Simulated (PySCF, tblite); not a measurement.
# BClH4NP: Lewis adducts, part 2 of 4

tblite 0.8.0 and PySCF 2.14.0. Atoms count from 0.

## (9) Optimising the geometry with GFN2-xTB

This step treats C₅H₅N, `c1ccncc1`.

Job settings and geometry (Å):

```
{"job": {"kind": "relax", "xc": "GFN2-xTB", "basis": "xTB"}, "charge": 0, "multiplicity": 1}
N     -1.530400    -0.261000     0.000600
C     -0.725900    -1.326800    -0.007900
C      0.656700    -1.079700     0.012700
C      1.160700     0.220200    -0.025200
C      0.256700     1.245400    -0.001900
C     -1.096800     0.998000    -0.016600
H     -1.112100    -2.348200     0.015300
H      1.332700    -1.903400     0.021600
H      2.259300     0.371000    -0.009900
H      0.597700     2.282300    -0.019200
H     -1.787900     1.807500    -0.021400
```

The program printed:

```text
step      E/eV     max force
  0    -439.24292    2.186
  1    -439.37317    1.100
  2    -439.42180    0.837
  3    -439.44923    0.354
  4    -439.45612    0.253
  5    -439.46066    0.217
  6    -439.46332    0.213
  7    -439.46544    0.112
  8    -439.46619    0.091
  9    -439.46651    0.051
 10    -439.46664    0.031
 11    -439.46671    0.020
 12    -439.46674    0.024
 13    -439.46678    0.020
 14    -439.46680    0.012
 15    -439.46681    0.007
```

Step by step:

```
step  energy from step 0 (eV)  largest force (eV/Å)
   0                   0.0000                2.1863
   1                  -0.1302                1.1004
   2                  -0.1789                0.8371
   3                  -0.2063                0.3542
   4                  -0.2132                0.2532
   5                  -0.2177                0.2174
   6                  -0.2204                0.2132
   7                  -0.2225                0.1116
   8                  -0.2233                0.0915
   9                  -0.2236                0.0511
  10                  -0.2237                0.0309
  11                  -0.2238                0.0198
  12                  -0.2238                0.0236
  13                  -0.2239                0.0199
  14                  -0.2239                0.0121
  15                  -0.2239                0.0073
```

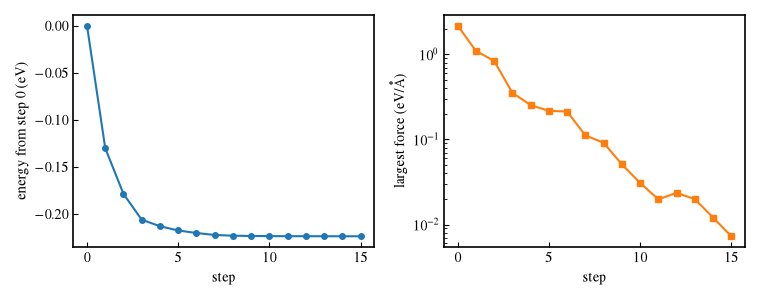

Energy and force, step by step.

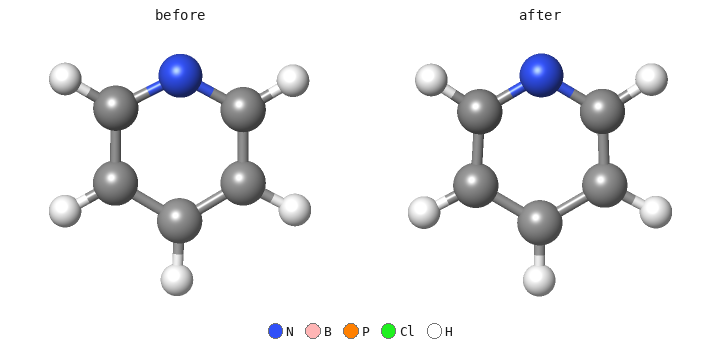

Before and after, at one scale.

Close pairs (by a distance rule), those that changed most:

```
  bond  before (Å)  after (Å)  change (Å)
 C3–H8       1.109      1.081      -0.028
 C3–C4       1.367      1.386      +0.019
C5–H10       1.064      1.082      +0.018
 C1–C2       1.405      1.387      -0.018
 N0–C1       1.335      1.322      -0.014
 C2–H7       1.066      1.079      +0.014
 C4–H9       1.092      1.079      -0.012
 C4–C5       1.376      1.387      +0.011
```

The next job starts from the end point, and lists it.

## (10) Harmonic vibrations with GFN2-xTB

Job settings and geometry (Å):

```
{"job": {"kind": "ir", "xc": "GFN2-xTB", "basis": "xTB"}, "charge": 0, "multiplicity": 1}
N     -1.560493    -0.269241    -0.005201
C     -0.697783    -1.270396     0.004811
C      0.677717    -1.092289     0.005260
C      1.171195     0.202739    -0.006479
C      0.272123     1.257319    -0.014565
C     -1.083219     0.963137    -0.013232
H     -1.133841    -2.261247     0.012548
H      1.342289    -1.942614     0.015182
H      2.236282     0.386611    -0.009441
H      0.612865     2.281275    -0.021413
H     -1.826285     1.750047    -0.019398
```

The program printed:

```text
mode    cm-1     km/mol
  1     326.5      0.00
  2     375.8      3.50
  3     581.3      3.94
  4     616.9      0.59
  5     687.3     16.37
  6     720.4      6.52
  7     892.1      0.00
  8     912.6      0.57
  9     925.7      0.00
 10     937.4      0.02
 11     986.2     11.93
 12    1081.2      1.01
 13    1098.4      1.23
 14    1101.5      3.53
 15    1165.5      0.00
 16    1207.9      2.29
 17    1275.3      1.56
 18    1284.3      1.34
 19    1409.9      7.13
 20    1450.1      6.79
 21    1574.5      8.96
 22    1582.9     44.94
 23    3054.2     29.10
 24    3056.9     30.49
 25    3069.2     21.68
 26    3090.2     67.72
 27    3093.4     23.98
ZPE 224.645  H(298)-E 238.930  G(298)-E 154.081 kJ/mol  S 284.59 J/(mol K)
```

The strongest bands and the atoms that carry them (share of the mass-weighted mode):

```
cm⁻¹  km/mol                                atoms
 687    16.4  N0 16 %, C2 14 %, C4 14 %, H10 11 %
 986    11.9   N0 23 %, C3 15 %, C4 15 %, C2 15 %
1583    44.9   C5 22 %, C1 22 %, C2 20 %, C4 20 %
3054    29.1                              H6 90 %
3057    30.5                             H10 90 %
3069    21.7                              H8 80 %
3090    67.7                     H7 56 %, H9 34 %
3093    24.0            H9 50 %, H7 28 %, H8 12 %
```

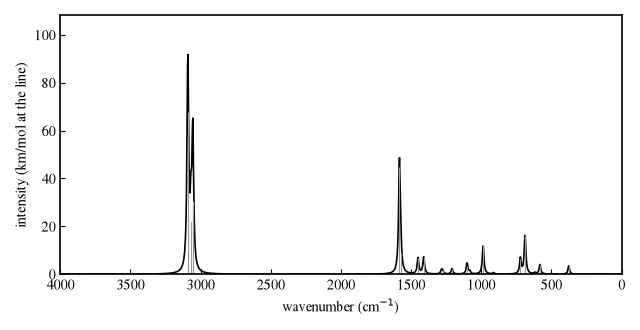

The infrared spectrum from these modes, unscaled. Lines are broadened to a width of 14 cm⁻¹ (Lorentzian).

## (11) Optimising the geometry at PBE-D3(BJ)/def2-SVP

This step treats C₅H₅N, `c1ccncc1`.

Settings changed since step 10:

```diff
@@ -1,2 +1,2 @@
-{"job": {"kind": "ir", "xc": "GFN2-xTB", "basis": "xTB"}, "charge": 0, "multiplicity": 1}
+{"job": {"xc": "PBE", "basis": "def2-SVP", "d3": "d3bj", "grid": 1, "kind": "geom"}, "charge": 0, "multiplicity": 1}
 N     -1.560493    -0.269241    -0.005201
```

The program printed:

```text
step   0  E = -247.79706140  max force = 0.022719
step   1  E = -247.80076867  max force = 0.002326
step   2  E = -247.80079069  max force = 0.000219
step   3  E = -247.80079118  max force = 0.000046
optimisation converged
```

Run time: 28 s. Hardware: 1 thread of Intel Xeon at 2.70GHz, shared host.

Along the way:

```
step  energy from step 0 (eV)  largest force component (eV/Å)
   0                   0.0000                          1.1683
   1                  -0.1009                          0.1196
   2                  -0.1015                          0.0113
   3                  -0.1015                          0.0024
```

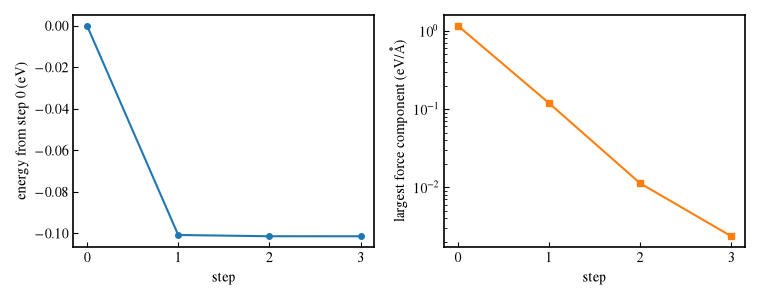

Energy and largest force along the relaxation.

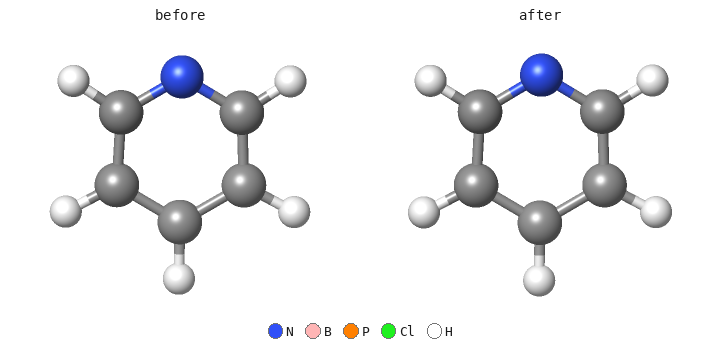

The geometry before (left) and after (right).

Close pairs (by a distance rule), those that changed most:

```
  bond  before (Å)  after (Å)  change (Å)
C5–H10       1.082      1.105      +0.023
 C1–H6       1.083      1.105      +0.023
 C4–H9       1.079      1.101      +0.021
 C2–H7       1.079      1.101      +0.021
 N0–C5       1.322      1.343      +0.021
 N0–C1       1.322      1.343      +0.021
 C3–H8       1.081      1.101      +0.020
 C4–C5       1.387      1.405      +0.018
```

Final coordinates:

```
atom     x (Å)     y (Å)     z (Å)
  N0  -1.59208  -0.28102  -0.00321
  C1  -0.70531  -1.28921   0.00491
  C2   0.68759  -1.10238   0.00403
  C3   1.18430   0.20913  -0.00579
  C4   0.26841   1.27126  -0.01438
  C5  -1.10427   0.96991  -0.01266
  H6  -1.12625  -2.31122   0.01266
  H7   1.36517  -1.96953   0.01102
  H8   2.26854   0.40059  -0.00677
  H9   0.60839   2.31795  -0.02235
 H10  -1.84934   1.78637  -0.01938
```

```
                         at the end point                value
  point group (found at 0.08 Å tolerance)                  C2v
rotational constants (GHz, main isotopes)  5.966, 5.740, 2.925
                        dipole moment (D)                 2.09
```

## (12) Single point (BClH₄NP): wB97X-D3(BJ)/ma-def2-SVP

Geometry: PBE-D3(BJ)/def2-SVP.

Job settings and geometry (Å):

```
{"job": {"kind": "sp", "xc": "wB97X", "basis": "ma-def2-SVP", "d3": "d3bj", "grid": 2}, "charge": 0, "multiplicity": 1}
N      1.262768    -0.425187    -0.179848
B      0.230227     0.470337     0.121825
P     -1.570353     0.303921    -0.578364
Cl     0.623895     1.933701     1.070741
H      2.228030    -0.264291     0.113214
H      1.121013    -1.285226    -0.708938
H     -1.643743    -1.134032    -0.540752
H     -2.224562     0.481464     0.687070
```

The program printed:

```text
coarse grid: 7880 points
cycle   1  E = -883.2911823460  dE =  2.546e-01  |g| = 3.356e-01  |ddm| = 2.781e+00
cycle   2  E = -883.3184159453  dE = -2.723e-02  |g| = 2.319e-01  |ddm| = 7.854e-01
cycle   3  E = -883.3307173697  dE = -1.230e-02  |g| = 3.982e-02  |ddm| = 3.197e-01
cycle   4  E = -883.3312645958  dE = -5.472e-04  |g| = 1.717e-02  |ddm| = 9.505e-02
cycle   5  E = -883.3313504638  dE = -8.587e-05  |g| = 4.293e-03  |ddm| = 3.133e-02
cycle   6  E = -883.3313582755  dE = -7.812e-06  |g| = 1.261e-03  |ddm| = 1.381e-02
final grid: 67360 points
cycle   7  E = -883.4203120494  dE = -1.083e-05  |g| = 1.838e-03  |ddm| = 1.696e-02
cycle   8  E = -883.4203128039  dE = -7.545e-07  |g| = 1.049e-03  |ddm| = 3.977e-03
cycle   9  E = -883.4203130622  dE = -2.584e-07  |g| = 1.640e-04  |ddm| = 1.537e-03
cycle  10  E = -883.4203130723  dE = -1.010e-08  |g| = 1.109e-04  |ddm| = 3.941e-04
cycle  11  E = -883.4203130759  dE = -3.531e-09  |g| = 1.308e-05  |ddm| = 1.791e-04
converged SCF energy = -883.4203130759
```

It took 7 s on 1 thread of Intel Xeon at 2.70GHz, shared host.

The fields below are evaluated on a grid from the run's orbitals.

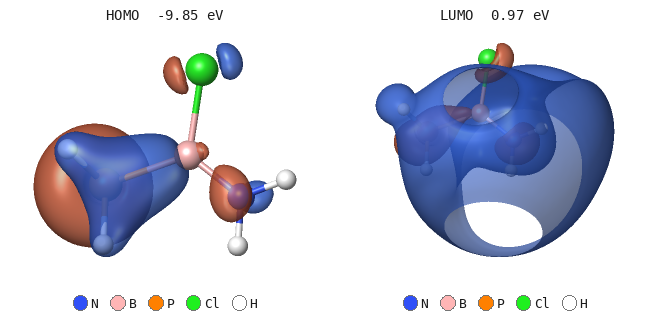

Frontier orbitals at wB97X/ma-def2-SVP; each surface holds 70 % of the orbital's density, blue and red mark the sign. The LUMO is diffuse and is cut off by the edge of the grid.

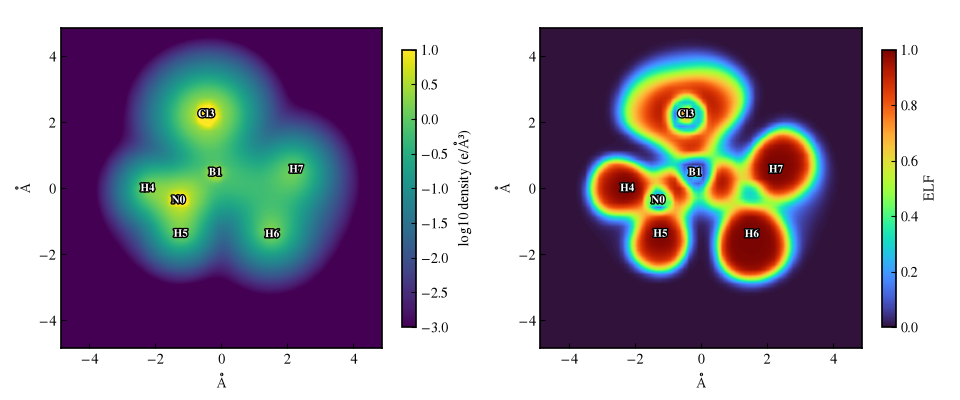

Density (left) and ELF (right) in a plane through or near 7 of the atoms.

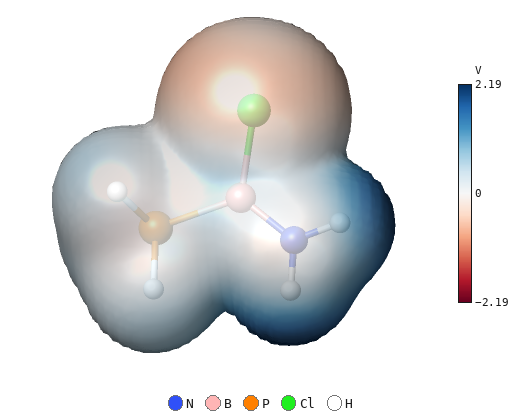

The potential that a unit positive charge feels on the 0.002 e/bohr³ surface, from -0.97 V near P2 to 2.19 V near H5.

## (13) Geometry optimisation with GFN2-xTB

This step treats BClH₅NP−, `N[BH-](P)Cl`.

Job settings and geometry (Å):

```
{"job": {"kind": "relax", "xc": "GFN2-xTB", "basis": "xTB"}, "charge": -1, "multiplicity": 1}
N      1.279000    -0.431300    -0.185100
B      0.219500     0.479000     0.098800
P     -1.552900     0.296300    -0.575200
Cl     0.621400     1.948300     1.050100
H      2.224800    -0.268100     0.124600
H      1.110000    -1.287000    -0.717700
H     -1.643300    -1.128200    -0.551800
H     -2.213100     0.490500     0.692100
H      0.274500     1.340000    -0.724400
```

The program printed:

```text
step      E/eV     max force
  0    -379.18619    4.855
  1    -379.98443    3.109
  2    -381.01792    1.913
  3    -381.32608    1.435
  4    -381.53652    1.283
  5    -381.61682    1.252
  6    -381.72935    0.985
  7    -381.80614    0.849
  8    -381.86378    0.603
  9    -381.88933    0.382
 10    -381.90096    0.318
 11    -381.91295    0.344
 12    -381.92938    0.412
 13    -381.94106    0.436
 14    -381.95200    0.334
 15    -381.96116    0.275
 16    -381.96927    0.297
 17    -381.97531    0.201
 18    -381.97887    0.156
 19    -381.98109    0.126
 20    -381.98268    0.146
 21    -381.98407    0.123
 22    -381.98537    0.130
 23    -381.98656    0.107
 24    -381.98771    0.148
 25    -381.98880    0.154
 26    -381.98966    0.113
 27    -381.99020    0.066
 28    -381.99051    0.051
 29    -381.99076    0.049
 30    -381.99103    0.057
 31    -381.99136    0.074
 32    -381.99177    0.090
 33    -381.99221    0.091
 34    -381.99262    0.073
 35    -381.99295    0.055
 36    -381.99324    0.061
 37    -381.99350    0.064
 38    -381.99383    0.078
 39    -381.99422    0.080
 40    -381.99461    0.064
 41    -381.99489    0.048
 42    -381.99508    0.042
 43    -381.99527    0.047
 44    -381.99560    0.075
 45    -381.99610    0.092
 46    -381.99670    0.087
 47    -381.99727    0.091
 48    -381.99791    0.102
 49    -381.99879    0.103
 50    -382.00000    0.148
 51    -382.00065    0.163
 52    -381.99854    0.413
 53    -382.00240    0.073
 54    -382.00282    0.057
 55    -382.00354    0.102
 56    -382.00397    0.099
 57    -382.00592    0.119
 58    -382.00702    0.122
 59    -382.00002    0.591
 60    -382.00825    0.100
 61    -382.00920    0.095
 62    -381.99247    1.040
 63    -382.01124    0.077
 64    -382.01280    0.105
 65    -381.99585    1.118
 66    -382.01545    0.158
 67    -382.01732    0.193
 68    -381.99629    1.173
 69    -382.02005    0.222
 70    -382.02195    0.251
 71    -382.00220    1.148
 72    -382.02551    0.267
 73    -382.02796    0.294
 74    -382.01555    1.059
 75    -382.03383    0.305
 76    -382.03748    0.333
 77    -382.03214    0.967
 78    -382.04799    0.320
 79    -382.05349    0.325
 80    -382.05853    0.740
 81    -382.07216    0.207
 82    -382.07864    0.181
 83    -382.08496    0.449
 84    -382.09144    0.142
 85    -382.09386    0.168
 86    -382.09673    0.324
 87    -382.10173    0.199
 88    -382.10611    0.192
 89    -382.11562    0.296
 90    -382.11989    0.238
 91    -382.12365    0.240
 92    -382.12802    0.255
 93    -382.12917    0.249
 94    -382.13226    0.137
 95    -382.13332    0.119
 96    -382.13471    0.172
 97    -382.13605    0.154
 98    -382.13793    0.159
 99    -382.13982    0.163
100    -382.14199    0.153
101    -382.14422    0.132
102    -382.14641    0.109
103    -382.14822    0.101
104    -382.14937    0.150
105    -382.15068    0.099
106    -382.15205    0.141
107    -382.15349    0.158
108    -382.15563    0.154
109    -382.15928    0.165
110    -382.16125    0.285
111    -382.16588    0.161
112    -382.17044    0.125
113    -382.17181    0.259
114    -382.17389    0.082
115    -382.17450    0.128
116    -382.17519    0.081
117    -382.17557    0.065
118    -382.17603    0.049
119    -382.17639    0.046
120    -382.17660    0.027
121    -382.17664    0.027
122    -382.17667    0.009
```

Step by step: (not every step is listed) (the energy doesn't fall at every step)

```
step  energy from step 0 (eV)  largest force (eV/Å)
   0                   0.0000                4.8548
   1                  -0.7982                3.1092
   2                  -1.8317                1.9132
   3                  -2.1399                1.4351
   4                  -2.3503                1.2831
   5                  -2.4306                1.2524
   6                  -2.5432                0.9854
   7                  -2.6200                0.8494
   8                  -2.6776                0.6028
  18                  -2.7927                0.1559
  28                  -2.8043                0.0509
  38                  -2.8076                0.0782
  48                  -2.8117                0.1024
  58                  -2.8208                0.1223
  68                  -2.8101                1.1730
  78                  -2.8618                0.3196
  88                  -2.9199                0.1919
  98                  -2.9517                0.1593
 108                  -2.9694                0.1542
 117                  -2.9894                0.0654
 118                  -2.9898                0.0489
 119                  -2.9902                0.0464
 120                  -2.9904                0.0273
 121                  -2.9905                0.0268
 122                  -2.9905                0.0087
```

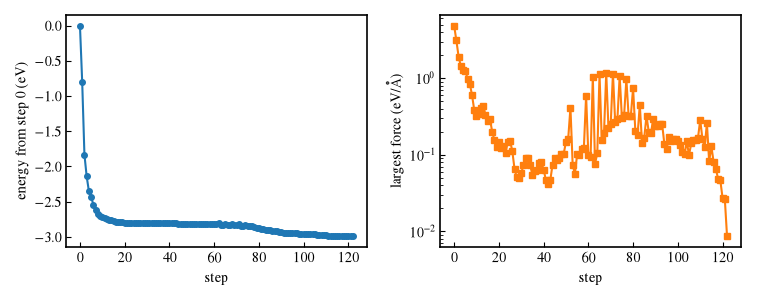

Energy and force, step by step.

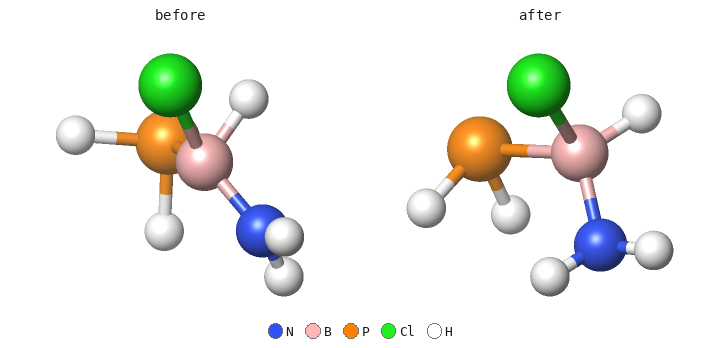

The geometry before (left) and after (right).

Close pairs (by a distance rule), those that changed most:

```
  bond  before (Å)  after (Å)  change (Å)
B1–Cl3       1.796      1.945      +0.149
 B1–P2       1.905      1.983      +0.078
 N0–B1       1.425      1.486      +0.060
 P2–H7       1.442      1.385      -0.058
 P2–H6       1.428      1.382      -0.046
 N0–H5       1.022      1.012      -0.010
 B1–H8       1.192      1.197      +0.005
 N0–H4       1.009      1.013      +0.004
```

The next job starts from the end point, and lists it.

## (14) Infrared spectrum with GFN2-xTB

Job settings and geometry (Å):

```
{"job": {"kind": "ir", "xc": "GFN2-xTB", "basis": "xTB"}, "charge": -1, "multiplicity": 1}
N      1.005332    -0.551757    -0.232489
B      0.226502     0.694168    -0.452742
P     -1.688752     0.427459    -0.011800
Cl     0.795015     2.102836     0.761851
H      0.975321    -0.886785     0.722898
H      1.978466    -0.477487    -0.501052
H     -1.830385    -0.762780    -0.699782
H     -1.495447    -0.253421     1.178147
H      0.353808     1.147295    -1.553605
```

The program printed:

```text
mode    cm-1     km/mol
  1     121.6      5.09
  2     164.4      4.06
  3     244.1     10.20
  4     274.9     37.83
  5     307.8     13.85
  6     411.1     30.67
  7     532.3     14.85
  8     684.0    105.13
  9     709.1     56.42
 10     727.0    199.91
 11     909.0      3.55
 12     986.8    237.73
 13    1016.5     52.99
 14    1104.2    211.90
 15    1171.0     27.12
 16    1588.5     19.43
 17    2260.6    208.26
 18    2365.3    204.94
 19    2379.9    288.42
 20    3410.7     20.88
 21    3428.3     35.51
ZPE 148.320  H(298)-E 167.882  G(298)-E 68.947 kJ/mol  S 331.83 J/(mol K)
```

Which atoms move in the most intense modes:

```
cm⁻¹  km/mol                               atoms
 684   105.1  H6 41 %, N0 19 %, H5 13 %, H7 12 %
 709    56.4           H7 58 %, H4 17 %, B1 10 %
 727   199.9  H6 42 %, N0 14 %, H5 14 %, H4 13 %
 987   237.7                    H8 79 %, B1 12 %
1104   211.9           H8 50 %, B1 23 %, H5 13 %
2261   208.3                    H7 58 %, H6 39 %
2365   204.9                    H6 57 %, H7 37 %
2380   288.4                             H8 89 %
```

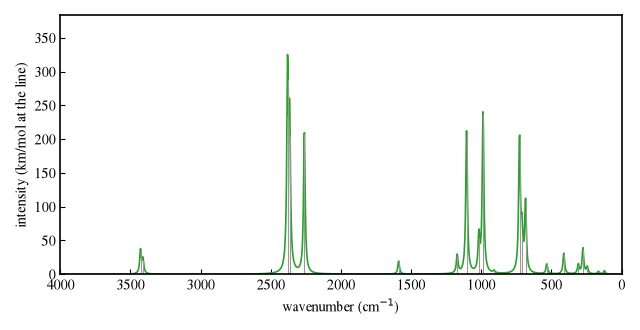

The infrared spectrum from these modes, unscaled. Lines are broadened to a width of 14 cm⁻¹ (Lorentzian).

## (15) Geometry optimisation at PBE-D3(BJ)/def2-SVP

This step treats BClH5NP−, `N[BH-](P)Cl`.

Settings changed since step 14:

```diff
@@ -1,2 +1,2 @@
-{"job": {"kind": "ir", "xc": "GFN2-xTB", "basis": "xTB"}, "charge": -1, "multiplicity": 1}
+{"job": {"xc": "PBE", "basis": "def2-SVP", "d3": "d3bj", "grid": 1, "kind": "geom"}, "charge": -1, "multiplicity": 1}
 N      1.005332    -0.551757    -0.232489
```

The program printed:

```text
step   0  E = -883.49391175  max force = 0.036855
step   1  E = -883.50079080  max force = 0.005659
step   2  E = -883.50107465  max force = 0.001620
step   3  E = -883.50110109  max force = 0.000318
step   4  E = -883.50110165  max force = 0.000251
optimisation converged
```

Wall time 25 s (1 thread of Intel Xeon at 2.70GHz, shared host).

The steps of the relaxation:

```
step  energy from step 0 (eV)  largest force component (eV/Å)
   0                   0.0000                          1.8952
   1                  -0.1872                          0.2910
   2                  -0.1949                          0.0833
   3                  -0.1956                          0.0164
   4                  -0.1956                          0.0129
```

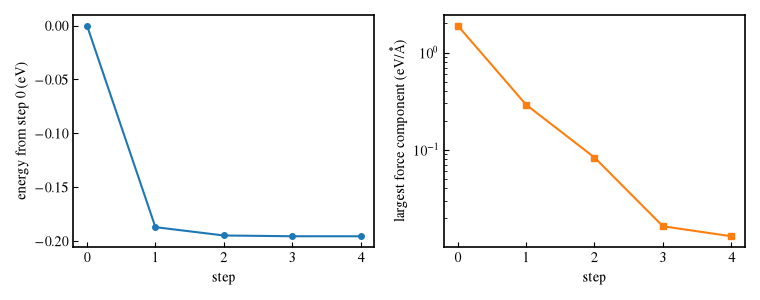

Energy and force, step by step.

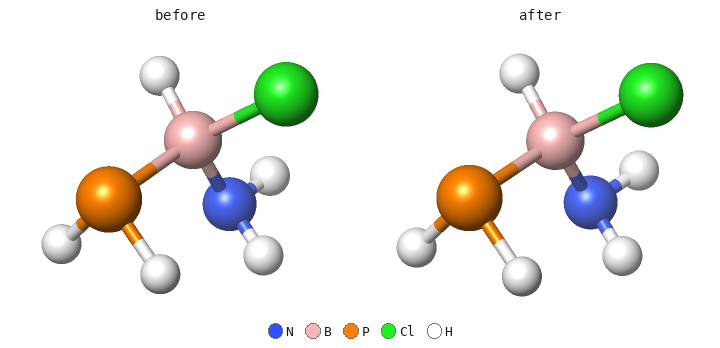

The geometry before (left) and after (right).

Close pairs (by a distance rule), those that changed most:

```
  bond  before (Å)  after (Å)  change (Å)
 P2–H6       1.382      1.453      +0.071
 P2–H7       1.385      1.451      +0.067
B1–Cl3       1.945      2.011      +0.067
 B1–H8       1.197      1.241      +0.043
 B1–P2       1.983      2.010      +0.026
 N0–H5       1.012      1.031      +0.019
 N0–H4       1.013      1.030      +0.017
 N0–B1       1.486      1.502      +0.016
```

The end geometry stands in the next job.

```
                         at the end point                value
  point group (found at 0.08 Å tolerance)                   C1
rotational constants (GHz, main isotopes)  5.219, 2.787, 1.953
```

(Part 2 of 4 ends here.)
